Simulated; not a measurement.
Single-point calculation, with input and output: CuAuS3

- system: CuAuS3 (Pm-3m, 5 atoms in the cell)
- method: DFT PBE, scalar-relativistic, plane waves, PAW, spin-polarised

The structure was made by swapping elements on the sites of another compound; it need not be a known phase. It belongs to a series of runs on one base structure; here: cubic perovskite type (Pm-3m, No. 221).

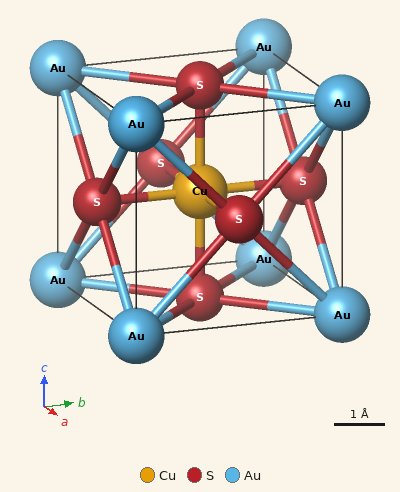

Figure 1. The structure as given in the input (ball-and-stick view of the cell of the calculation, seen slightly off an axis). An atom can appear more than once, as a periodic image.

The input
```yaml
crystal:
  lattice:
    - [4.4716665835, 0.0, 0.0]
    - [0.0, 4.4716665835, 0.0]
    - [0.0, 0.0, 4.4716665835]
  atoms:
    - { symbol: Cu, position: [0.5, 0.5, 0.5], spin: 1.0 }
    - { symbol: S, position: [0.0, 0.5, 0.5] }
    - { symbol: S, position: [0.5, 0.0, 0.5] }
    - { symbol: S, position: [0.5, 0.5, 0.0] }
    - { symbol: Au, position: [0.0, 0.0, 0.0] }
basis:
  ecutwfc: 420
kpoints:
  mp_grid: { grid: [4, 4, 4] }
hamiltonian:
  xc: pbe
scf:
  occupations: { method: gaussian, width: 0.1 }
  lower_state_search: "off"
output:
  forces: true
  stress: true
  eigenvalues: true
  populations: true
magnetization:
  spin_polarized: true
```

Launched with:
```bash
dft run input.yaml --threads 1 --pin off --max-ram 2560MiB --backend cpu --events-out ev --progress --plain --runs-dir out
```

Log
```
Engine: dft, aarch64-unknown-linux-gnu
Pseudopotentials: kind: paw
Pseudopotential: Cu, paw, valence charge 19, recommended cutoff 420 eV (normal), Cu.paw
Pseudopotential: S, paw, valence charge 6, recommended cutoff 420 eV (normal), S.paw
Pseudopotential: Au, paw, valence charge 19, recommended cutoff 420 eV (normal), Au.paw
Functional definition: PBE
  parameter kappa = 0.804
  parameter beta = 0.06672455060314922
  exchange = pbe_x(kappa = kappa, mu = beta*pi^2/3)
  correlation = pbe_c(beta = beta)
Crystal: 5 atoms, lattice volume = 89.415 Å³
Basis set: ecut = 420 eV, 1743 PW (Γ), exchange–correlation on 60×60×60 points (8 copies of the dense FFT grid, shifted against one another)
Bands: 35, of which v1, the nominal top of the filled ones, is band 28 counted from 1 (27 counted from 0)
Symmetry: 48 space group operations
Space group: Pm-3m (ITA 221), of the structure as read, at distance tolerance 4.5e-5 Å
Magnetic group: BNS 221.92 (UNI 1594), of the structure as read, at distance tolerance 4.5e-5 Å
k-points: 10 of 64
Non-local potential: Cu, projectors of the file, l = 0: 3, l = 1: 2, l = 2: 3, l = 3: 1
Non-local potential: S, projectors of the file, l = 0: 2, l = 1: 2, l = 2: 2
Non-local potential: Au, projectors of the file, l = 0: 3, l = 1: 2, l = 2: 2, l = 3: 1
PAW form: soft (Blöchl's): semilocal exchange-correlation on the pseudo side does not see the compensation charge
PAW one-centre angular grid: Cu, 590 points (default); XC on 64 Gauss nodes
PAW one-centre angular grid: S, 110 points (default); XC on 64 Gauss nodes
PAW one-centre angular grid: Au, 590 points (default); XC on 64 Gauss nodes
Initial density: superposition of atomic densities (chi_scale 0.1, normalization cell, long waves kept (reshape's long-wave potential 0.00 eV rms))
Starting moments: Σ|m| = 1 μB on 1 of 5 sites
Initial wavefunctions: pseudopotential atomic-orbital guess
Functional: x = pbe(κ = 0.804, μ = 0.2195149727645171), c = pbe(β = 0.06672455060314922)
SCF iter   1: F=—  HF=-22479.898716 eV  |F-HF|=—  |Δ(HF+E_count)|=         —  Δρ=8.38e-2 (↑8.38e-2 ↓7.83e-2)  dr2=4.48e1  dr2_m=1.26e0  M=0.344 μB ∫|m|=0.362 μB  β_m=0.30  ethr=3.10e-3  ⟨swp⟩=6.2  Hψ=2908  notcnv=0
preconditioner: auto → Resta (q_TF=auto, 2.524 Å⁻¹)  ε∞=9.3  [insulator: Δε(μ)=0.108 eV  Ē_g=8.603 eV  σ=0.100 eV  W_gap=0.53  n_scr=26 (ndim 8)  ℏωp=24.8 eV  f_vac=0.000  D(μ)=7.34/eV (n_scr^D=80)  ε∞_Penn≈9.3]
spin=Collinear: Resta preconditioning applied to the charge; magnetization (m = ρ↑ − ρ↓) channel mixes plain (no charge-response kernel on spin).
SCF iter   2: F=—  HF=-22476.788245 eV  |F-HF|=—  |Δ(HF+E_count)|=    3.11e0  Δρ=6.66e-2 (↑6.66e-2 ↓1.58e-2)  dr2=3.24e0  dr2_m=8.33e-1  M=0.114 μB ∫|m|=0.193 μB  β_m=0.30  ethr=3.10e-3  ⟨swp⟩=2.9  Hψ=1603  notcnv=0  defer=16
preconditioner: auto → Kerker (q_TF=auto, 2.524 Å⁻¹)  [metal: Δε(μ)=0.056 eV  Ē_g=8.764 eV  σ=0.100 eV  W_gap=0.29  n_scr=26 (ndim 8)  ℏωp=24.8 eV  f_vac=0.000  D(μ)=6.92/eV (n_scr^D=80)]
spin=Collinear: Kerker preconditioning applied to the charge; magnetization (m = ρ↑ − ρ↓) channel mixes plain (no charge-response kernel on spin).
SCF iter   3: F=—  HF=-22476.616919 eV  |F-HF|=—  |Δ(HF+E_count)|=   1.71e-1  Δρ=3.30e-2 (↑2.26e-2 ↓3.30e-2)  dr2=2.98e-1  dr2_m=5.68e-1  M=0.058 μB ∫|m|=0.101 μB  β_m=0.30  ethr=3.10e-3  ⟨swp⟩=2.0  Hψ=1289  notcnv=0  defer=28
SCF iter   4: F=—  HF=-22476.582419 eV  |F-HF|=—  |Δ(HF+E_count)|=   3.45e-2  Δρ=2.74e-2 (↑2.74e-2 ↓1.02e-2)  dr2=2.89e-1  dr2_m=2.47e-1  M=0.128 μB ∫|m|=0.138 μB  β_m=0.30  ethr=5.32e-4  ⟨swp⟩=2.0  Hψ=1299  notcnv=0  defer=27
SCF iter   5: F=—  HF=-22476.574856 eV  |F-HF|=—  |Δ(HF+E_count)|=   7.56e-3  Δρ=1.47e-2 (↑1.44e-2 ↓1.47e-2)  dr2=8.26e-2  dr2_m=1.65e-1  M=0.089 μB ∫|m|=0.099 μB  β_m=0.30  ethr=5.15e-4  ⟨swp⟩=2.0  Hψ=1401  notcnv=0  defer=27
SCF iter   6: F=—  HF=-22476.569230 eV  |F-HF|=—  |Δ(HF+E_count)|=   5.63e-3  Δρ=1.40e-2 (↑8.13e-3 ↓1.40e-2)  dr2=2.81e-2  dr2_m=9.87e-2  M=0.068 μB ∫|m|=0.078 μB  β_m=0.30  ethr=1.47e-4  ⟨swp⟩=1.9  Hψ=879  notcnv=0  defer=27
Mixer restart at iter 6: flushing history
spin-set hold released at iteration 6 (site moments contracting): the magnetisation degrees of freedom join the quasi-Newton model from the next iteration; the mixer history was flushed
SCF iter   7: F=—  HF=-22476.575381 eV  |F-HF|=—  |Δ(HF+E_count)|=   6.15e-3  Δρ=8.10e-3 (↑8.10e-3 ↓8.01e-3)  dr2=1.65e-3  dr2_m=5.29e-2  M=0.073 μB ∫|m|=0.079 μB  β_m=0.60  ethr=5.02e-5  ⟨swp⟩=2.0  Hψ=964  notcnv=0  defer=27
SCF iter   8: F=—  HF=-22476.622523 eV  |F-HF|=—  |Δ(HF+E_count)|=   4.71e-2  Δρ=1.34e-2 (↑6.80e-3 ↓1.34e-2)  dr2=2.59e-1  dr2_m=9.26e-3  M=0.031 μB ∫|m|=0.037 μB  β_m=0.60  ethr=2.94e-6  ⟨swp⟩=3.1  Hψ=1576  notcnv=0  defer=27
SCF iter   9: F=—  HF=-22476.583476 eV  |F-HF|=—  |Δ(HF+E_count)|=   3.90e-2  Δρ=1.09e-3 (↑3.95e-4 ↓1.09e-3)  dr2=1.21e-3  dr2_m=4.05e-4  M=0.042 μB ∫|m|=0.043 μB  β_m=0.63  ethr=2.94e-6  ⟨swp⟩=3.0  Hψ=1672  notcnv=0  defer=26
SCF iter  10: F=—  HF=-22476.583479 eV  |F-HF|=—  |Δ(HF+E_count)|=   3.76e-6  Δρ=4.07e-4 (↑4.07e-4 ↓1.47e-4)  dr2=1.17e-4  dr2_m=2.41e-5  M=0.041 μB ∫|m|=0.042 μB  β_m=0.82  ethr=2.16e-6  ⟨swp⟩=1.6  Hψ=778  notcnv=0  defer=26
SCF iter  11: F=—  HF=-22476.583649 eV  |F-HF|=—  |Δ(HF+E_count)|=   1.70e-4  Δρ=5.36e-4 (↑5.36e-4 ↓4.76e-4)  dr2=6.44e-4  dr2_m=4.22e-6  M=0.045 μB ∫|m|=0.046 μB  β_m=0.82  ethr=2.08e-7  ⟨swp⟩=2.1  Hψ=1090  notcnv=0  defer=26
SCF iter  12: F=—  HF=-22476.583596 eV  |F-HF|=—  |Δ(HF+E_count)|=   5.33e-5  Δρ=1.67e-4 (↑1.32e-4 ↓1.67e-4)  dr2=6.20e-5  dr2_m=4.47e-6  M=0.052 μB ∫|m|=0.052 μB  β_m=0.91  ethr=2.08e-7  ⟨swp⟩=2.0  Hψ=1123  notcnv=0  defer=26
SCF iter  13: F=—  HF=-22476.583572 eV  |F-HF|=—  |Δ(HF+E_count)|=   2.39e-5  Δρ=1.04e-4 (↑9.98e-5 ↓1.04e-4)  dr2=1.01e-5  dr2_m=6.00e-6  M=0.059 μB ∫|m|=0.060 μB  β_m=0.95  ethr=1.11e-7  ⟨swp⟩=1.1  Hψ=675  notcnv=0  defer=26
SCF iter  14: F=—  HF=-22476.583600 eV  |F-HF|=—  |Δ(HF+E_count)|=   2.77e-5  Δρ=1.30e-4 (↑1.30e-4 ↓1.13e-4)  dr2=6.67e-6  dr2_m=1.05e-5  M=0.078 μB ∫|m|=0.079 μB  β_m=0.98  ethr=1.81e-8  ⟨swp⟩=2.0  Hψ=1084  notcnv=0  defer=26
SCF iter  15: F=—  HF=-22476.583600 eV  |F-HF|=—  |Δ(HF+E_count)|=   1.75e-7  Δρ=1.17e-4 (↑1.17e-4 ↓1.11e-4)  dr2=5.95e-7  dr2_m=1.05e-5  M=0.078 μB ∫|m|=0.079 μB  β_m=0.99  ethr=1.19e-8  ⟨swp⟩=1.0  Hψ=674  notcnv=0  defer=26
SCF iter  16: F=—  HF=-22476.583577 eV  |F-HF|=—  |Δ(HF+E_count)|=   2.30e-5  Δρ=9.26e-5 (↑9.26e-5 ↓9.21e-5)  dr2=3.72e-7  dr2_m=6.90e-6  M=0.063 μB ∫|m|=0.064 μB  β_m=0.99  ethr=1.06e-9  ⟨swp⟩=3.3  Hψ=1393  notcnv=0  defer=26
SCF iter  17: F=—  HF=-22476.583544 eV  |F-HF|=—  |Δ(HF+E_count)|=   3.25e-5  Δρ=4.93e-5 (↑4.87e-5 ↓4.93e-5)  dr2=1.12e-6  dr2_m=1.73e-6  M=0.031 μB ∫|m|=0.032 μB  β_m=1.00  ethr=6.64e-10  ⟨swp⟩=3.0  Hψ=1642  notcnv=0  defer=26
iter 18 did not close the SCF: its close was put off for a magnetic moment that had not settled (scf_convergence_deferred on its scf_iter line)
SCF iter  18: F=-22476.583534 eV  HF=-22476.583534 eV  |F-HF|=2.65e-8  |Δ(HF+E_count)|=   1.05e-5  Δρ=8.45e-6 (↑8.45e-6 ↓6.44e-6)  dr2=8.92e-8  dr2_m=2.43e-8  M=0.004 μB ∫|m|=0.004 μB  β_m=1.00  ethr=1.79e-10  ⟨swp⟩=7.5  Hψ=3906  notcnv=0
iter 19 did not close the SCF: its close was put off for a magnetic moment that had not settled (scf_convergence_deferred on its scf_iter line)
SCF iter  19: F=-22476.583534 eV  HF=-22476.583534 eV  |F-HF|=7.76e-9  |Δ(HF+E_count)|=   1.34e-7  Δρ=1.99e-6 (↑1.99e-6 ↓1.97e-6)  dr2=9.89e-9  dr2_m=2.69e-10  M=0.000 μB ∫|m|=0.000 μB  β_m=1.00  ethr=1.59e-10  ⟨swp⟩=2.0  Hψ=2417  notcnv=0
SCF iter  20: F=-22476.583534 eV  HF=-22476.583534 eV  |F-HF|=2.91e-9  |Δ(HF+E_count)|=  5.71e-10  Δρ=1.11e-6 (↑1.11e-6 ↓9.76e-7)  dr2=2.94e-9  dr2_m=3.45e-11  M=0.000 μB ∫|m|=0.000 μB  ethr=1.77e-11  ⟨swp⟩=1.6  Hψ=1885  notcnv=0
WARN: the starting moments were not kept: the SCF closed with an absolute magnetisation of 1.1e-4 μB, where they sum to 1 μB in size (1 site). That is at most 0.1 of that sum. Measured as dr2_m measures the in/out step, that magnetisation stands 1.1e-9 eV from none, at or under the dr2_threshold of 1.0e-7 eV: it is no larger than a step whose dr2_m would equal this threshold. The system may hold no moment; this SCF shows only that its start led to no more than that. To try another start: raise the starting moments (crystal.atoms[].spin, magnetization.per_species, magnetization.initial_magnetization, or on a non-collinear deck that types none of these the spinor_matrix: blocks that start its atoms; where the total moment is fixed, keep their sum and leave initial_magnetization as it is; typed ones take the place of any that the run laid by itself, positive ones on a crystal's lanthanoids without a Hubbard term where scf.initial_density.shell_occupations: [] is typed) or, if the notice of its spin-set hold's release reads "site moments contracting" or "site moments show no strong build", lengthen the hold (scf.mixing.spin_hold: { on: { confirm: 4 } }). Each may lead to a state that holds a moment. A second SCF, from the converged charge density, with the starting moments and any scf.initial_density.shell_occupations laid on it anew, would have followed, and was not run: the deck does not ask for one (magnetization.retry_lost_moments is false, the default). To let it run, set magnetization.retry_lost_moments: true and run the deck again, where that key's refused combinations let it; where memory then withholds it, that run's warning says so.
The SCF converged. Along the directions that its mixing steps explored, a Ritz value of the dielectric operator 1 − χ₀K read negative at each of the last 4 readings (its real part and the size of its imaginary part sum to between -0.15 and -0.15).
SCF 1 converged in 20 iterations: F = -22476.583534 eV  dr2 = 2.94e-9
  greatest PAW one-centre occupation: 1.000 electrons in one spin orbital (limit 2), on the Au atom at site 4 (counted from 0), in its partial waves of l = 0
```

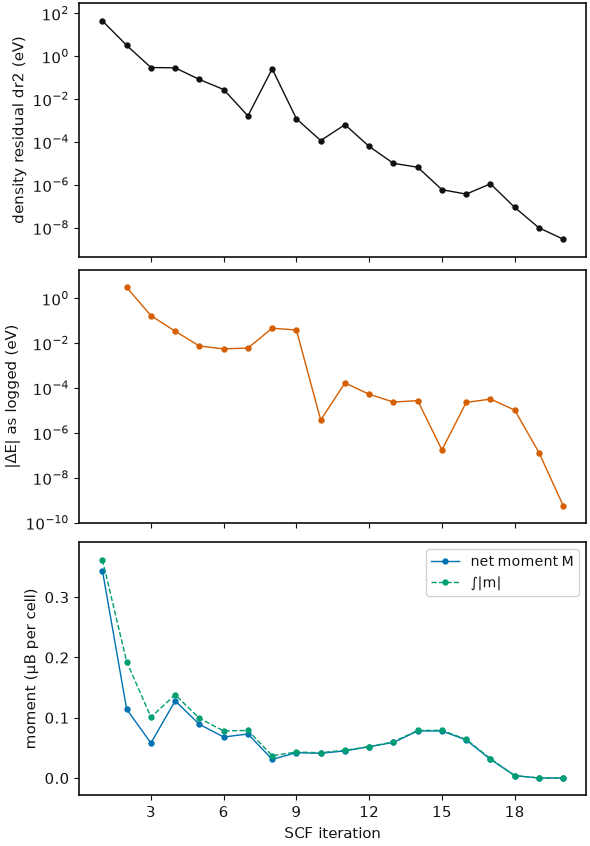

Figure 2. Convergence of the self-consistent field: density residual dr2, size of the energy change and magnetic moment against the SCF iteration. The residual falls unevenly and jumps up by a factor of two or more 3 times on the way down. The net moment goes from 0.3 to 0.0 μB per cell, and ∫|m| falls to zero.

```
No search for a lower state was made along the close's negative reading: the deck asks for none (scf.lower_state_search: off) (following: asked_to_warn; scf.lower_state_search in the input reference).
SCF converged after 20 iterations
Magnetization: 0.0001 μB (28.0001 up, 27.9999 down)
Absolute magnetization: 0.0001 μB (∫|ρ↑−ρ↓|, with the PAW one-centre terms)
Spin contamination: 0.0000 ħ² per cell (⟨S²⟩ above its minimum at these occupations)
Per-site moments (μB) at R_I (Å): [(-5.711810635200263e-7, 0.9222812328468751), (2.1047878240852946e-5, 0.9222812328468751), (2.104787824129969e-5, 0.9222812328468751), (2.104787824073209e-5, 0.9222812328468751), (1.1926079824624547e-5, 1.3043026278142291)]
Free energy (F): -22476.583534 eV
Harris-Foulkes:  -22476.583534 eV  (|F-HF|=2.91e-9)
Internal energy: -22476.544578 eV  (E = F + TS)
E sigma→0 (E₀):  -22476.564056 eV
Entropy (-TS):   -0.038955 eV (-7.791 meV/atom)
Fermi energy:    9.853979 eV
--- Per-component energies (eV) ---
  E_band       = -828.610969
  E_kinetic    = 1220.209930
  E_local      = -8473.641827  (includes V_loc(G=0)·N_el)
  E_nonlocal   = 551.044026
  E_hartree    = 3671.627171
  E_xc         = -604.495979
  E_vxc        = -647.234021  (∫ρ·V_xc dr)
  E_paw        = -13167.557994  (= ΣΔE_a)
  E_vpaw       = -822.239411  (= ΣTr[D̂ρ^β])
  E_aug_tail   = 0.001691  (compensation charges beyond the density's cutoff)
  E_ewald      = -5673.731597
  E_smearing   = -0.038955  (= −TS)
  E_closure    = -0.000000  (closes the sum)
  Σ components = -22476.583534   (vs F -22476.583534, Δ=0.00e0)
--- Forces (eV/Å), atoms counted from 1 ---
  atom   1  Cu     0.00000000     0.00000000     0.00000000
  atom   2  S      0.00000000     0.00000000     0.00000000
  atom   3  S      0.00000000     0.00000000     0.00000000
  atom   4  S      0.00000000    -0.00000000     0.00000000
  atom   5  Au    -0.00000000     0.00000000     0.00000000
  max |Σ_I F_I| component: 3.73e-29 eV/Å
--- Stress (GPa, compression-positive) ---
        4.846543       0.000000       0.000000
       -0.000000       4.846543       0.000000
        0.000000      -0.000000       4.846543
  P = ⅓ Tr σ = 4.8465 GPa (48.465 kbar)
--- Band table (eV; the first three rows and the last of 20) ---
  k-point 0 ↑: bands = ["-103.9032", "-94.1832", "-61.2703", "-61.2703", "-61.2703", "-45.6725", "-45.6725", "-45.6725", "-4.7912", "-2.0541", "-2.0541", "4.6341", "4.6341", "4.6341", "5.8666", "5.8666", "5.8666", "6.4289", "6.4289", "7.2324", "7.2324", "7.2324", "7.3098", "7.3098", "8.6792", "8.7302", "8.7302", "8.7302", "9.4128", "9.4128", "9.4128", "13.6615", "17.4822", "17.4822", "17.5724"]
  k-point 1 ↑: bands = ["-103.9032", "-94.1832", "-61.2703", "-61.2703", "-61.2703", "-45.6726", "-45.6725", "-45.6725", "-4.5010", "-2.4048", "-2.0173", "4.0921", "4.7315", "4.7315", "5.6629", "5.6629", "5.8866", "6.3837", "6.5518", "6.7977", "7.2205", "7.2296", "7.2296", "7.2798", "8.6337", "8.7980", "8.7980", "9.1688", "9.4923", "9.4923", "10.2011", "15.0648", "16.2991", "17.4997", "17.4997"]
  k-point 2 ↑: bands = ["-103.9032", "-94.1832", "-61.2703", "-61.2703", "-61.2703", "-45.6727", "-45.6725", "-45.6725", "-4.0316", "-2.9530", "-1.9795", "3.9237", "4.8980", "4.8980", "5.3772", "5.3772", "5.9072", "6.0689", "6.2156", "6.5721", "7.2081", "7.3726", "7.3909", "7.3909", "8.4484", "8.4484", "8.4902", "9.4403", "9.8850", "9.8850", "12.2268", "14.1425", "16.9220", "16.9220", "17.2311"]
  k-point 9 ↓: bands = ["-103.9032", "-94.1832", "-61.2703", "-61.2703", "-61.2703", "-45.6726", "-45.6726", "-45.6726", "-2.7009", "-2.7009", "-2.7009", "1.8972", "4.3336", "4.3336", "4.3336", "4.3569", "4.3569", "7.3195", "7.3195", "7.3195", "7.3979", "7.3979", "7.3979", "7.3995", "7.3995", "8.6513", "10.4605", "10.4605", "10.4605", "11.8835", "11.8835", "16.4304", "16.4304", "16.4304", "19.5158"]
--- Löwdin populations: 5 sites ---
  site symbol       q [e]    m [muB]
     0     Cu     18.1218    -0.0000
     1      S      6.3560     0.0000
     2      S      6.3560     0.0000
     3      S      6.3560     0.0000
     4     Au     18.4838     0.0000
  spilling = 0.005829 (of n_electrons = 56.000000)
```

File populations.tsv
```
# site	symbol	l	j	q_up	q_dn
# orbitals = lowdin
# n_electrons = 56.000000
# spilling = 0.005829
0	Cu	0_3S	-	0.997932	0.997932
0	Cu	0_4S	-	0.316631	0.316632
0	Cu	1_3P	-	2.998991	2.998991
0	Cu	2_3D	-	4.747343	4.747343
1	S	0_3S	-	0.952606	0.952606
1	S	1_3P	-	2.225409	2.225376
2	S	0_3S	-	0.952606	0.952606
2	S	1_3P	-	2.225409	2.225376
3	S	0_3S	-	0.952606	0.952606
3	S	1_3P	-	2.225409	2.225376
4	Au	0_5S	-	0.999192	0.999192
4	Au	0_6S	-	0.359137	0.359138
4	Au	1_5P	-	2.999729	2.999729
4	Au	2_5D	-	4.883833	4.883822
```

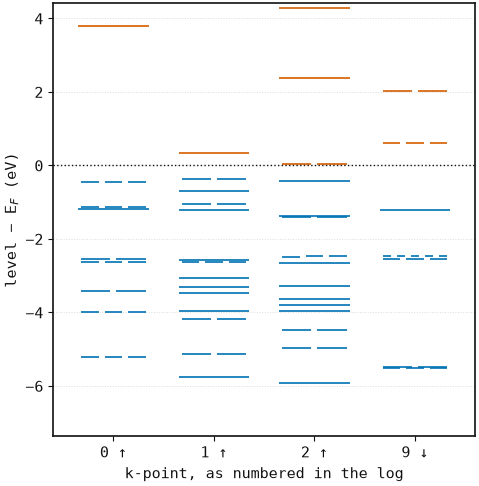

Figure 3. Kohn–Sham levels near the Fermi level (dotted) at the few k-points that the log prints; levels within 0.02 eV of each other stand side by side. The system is metallic on the full mesh.

Summary

- outcome: converged
- space group (tolerance 0.01 Å): Pm-3m (221)
- electrons treated: 56
- free energy: −22476.5835 eV
- Fermi energy: 9.854 eV
- gap on the k-point mesh: none (metallic)
- net moment of the cell: 0.00 μB
- integrated absolute moment: 0.00 μB
- pressure: 4.85 GPa
- largest force (length of the vector): under 0.001 eV/Å
- hardware: 1 thread of Arm Neoverse V1, 24 GiB of memory available, shared host
- wall time: 8.8 s
- peak memory: 0.37 GiB

The electronic state found may not be the lowest one. Warnings of the run: a screening estimate came out negative during mixing; some starting moments were not kept. Spin–orbit coupling is left out, which matters for Au.
